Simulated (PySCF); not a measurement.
## Single-point calculation, with input and output: ZrOF$_{2}$

ZrOF$_{2}$, computed with RKS-based PBE0, Zr def2-TZVP with ECP28, O def2-TZVP, F def2-TZVP; non-relativistic Hamiltonian with a scalar-relativistic core potential; density fitting (PySCF 2.14.0).

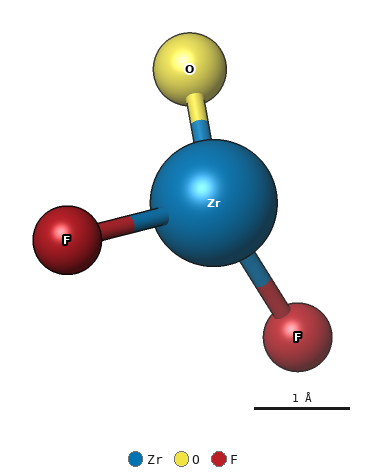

Fig. 1: The structure (ball-and-stick view, seen at a tilt). Sticks mark near contacts. Bond lengths as drawn: F–Zr 1.93 Å and O–Zr 1.74 Å.

### The input
```python
from pyscf import gto, scf, dft
mol = gto.M(atom='''
Zr    -0.168910    -0.013090     0.000000
O     -0.000000    -1.740420     0.000000
F      0.399670     0.763610    -1.676940
F      0.399670     0.763610     1.676940''',
    basis={'Zr': 'def2-TZVP', 'O': 'def2-TZVP', 'F': 'def2-TZVP'},
    ecp={'Zr': 'def2-TZVP'},
    charge=0, spin=0)
mf = dft.RKS(mol, xc='PBE0')
mf.grids.atom_grid = (50, 194)
aux = {'Zr': 'def2-universal-JKFIT', 'O': 'def2-universal-JKFIT', 'F': 'def2-universal-JKFIT'}
mf = mf.density_fit(auxbasis=aux)
mf.conv_tol = 1e-08
mf.diis_space = 10
mf.max_cycle = 60
mf.init_guess = 'minao'
mf.verbose = 4
mf.kernel()
```

The script is an equivalent of the set-up of the self-consistent field. The run itself was carried out by a driver, which started from the orbitals of the step before it where there was one and computed the further properties.

Machine: 4 threads of Arm Neoverse V1, 24 GiB of memory available, shared host.

Launch command:
```bash
OMP_NUM_THREADS=4 python axn.py task.json out
```

### Output
```
init E= -316.358949669911
  HOMO = -0.683185293190963  LUMO = -0.433708682630016  gap/eV = 6.78860
cycle= 1 E= -321.789056438806  delta_E= -5.43  |g|= 1.06  |ddm|= 4.66
  HOMO = -0.128250684912327  LUMO = -0.0849337872372011  gap/eV = 1.17871
cycle= 2 E= -321.271295643586  delta_E= 0.518  |g|= 1.98  |ddm|=  1.6
  HOMO = -0.336290993952573  LUMO = -0.0764984610770725  gap/eV = 7.06931
cycle= 3 E= -321.9108893554  delta_E= -0.64  |g|= 0.647  |ddm|= 1.11
  HOMO = -0.31777126843529  LUMO = -0.113816109901048  gap/eV = 5.54990
cycle= 4 E= -321.999168270875  delta_E= -0.0883  |g|= 0.141  |ddm|= 0.412
  HOMO = -0.330880981221182  LUMO = -0.121145290435553  gap/eV = 5.70720
cycle= 5 E= -322.001243148801  delta_E= -0.00207  |g|= 0.0774  |ddm|= 0.0943
  HOMO = -0.325665056540854  LUMO = -0.116516728564992  gap/eV = 5.69122
cycle= 6 E= -322.002248043621  delta_E= -0.001  |g|= 0.0125  |ddm|= 0.0422
  HOMO = -0.32677726687208  LUMO = -0.116204341345373  gap/eV = 5.72998
cycle= 7 E= -322.002280623958  delta_E= -3.26e-05  |g|= 0.00258  |ddm|= 0.00637
  HOMO = -0.327136852657144  LUMO = -0.116250410690093  gap/eV = 5.73851
cycle= 8 E= -322.002282025348  delta_E= -1.4e-06  |g|= 0.000283  |ddm|= 0.00157
  HOMO = -0.327146137558144  LUMO = -0.116254123479372  gap/eV = 5.73866
cycle= 9 E= -322.002282050891  delta_E= -2.55e-08  |g|= 8.26e-05  |ddm|= 0.000324
  HOMO = -0.327141673261303  LUMO = -0.116256959901726  gap/eV = 5.73847
cycle= 10 E= -322.002282053554  delta_E= -2.66e-09  |g|= 2.2e-05  |ddm|= 0.00011
  HOMO = -0.327139306792675  LUMO = -0.116255959795655  gap/eV = 5.73843
```

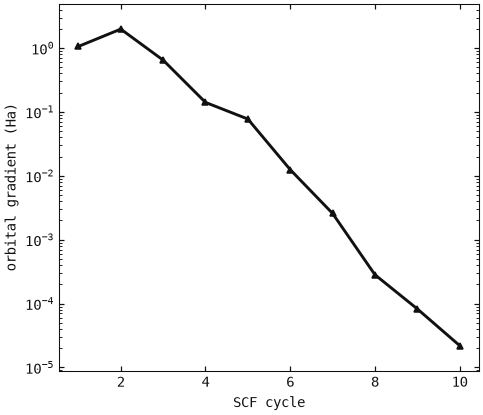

Fig. 2: Convergence of the self-consistent field: orbital gradient against the SCF cycle. The residual falls almost steadily, with no more than small rises.

```
Extra cycle  E= -322.002282053637  delta_E= -8.27e-11  |g|= 2.37e-05  |ddm|= 3.22e-05
converged SCF energy = -322.002282053637
```

### Key numbers

| quantity | value |
| --- | --- |
| outcome | converged |
| SCF energy | −322.002282 hartree |
| wall time | 5.9 s (CPU time 20 s) |
| peak memory | 0.42 GiB |
